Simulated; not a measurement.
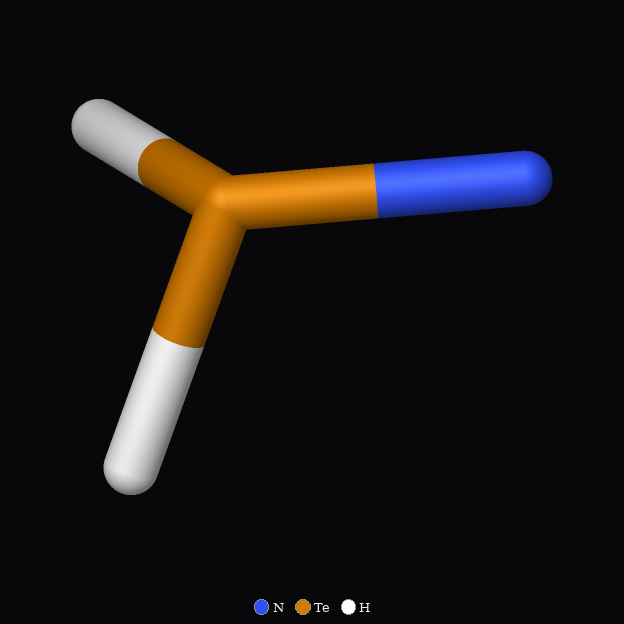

The species has charge −1 and is a spin singlet. Computed geometry: PBE0-D4/def2-TZVPD optimisation. No frequency run is at hand to confirm it as a minimum. Method: RHF-CCSD(T), frozen core/def2-TZVPPD, core potentials on Te.

Computed properties:

The species is H₂NTe⁻.
- T1 diagnostic: 0.028

Timing: the CCSD(T)/def2-TZVPPD run behind this (4 atoms in its input) needed 26 s of wall time on 2 threads of Arm Neoverse V1. The host was shared with other jobs. The program was a development build.
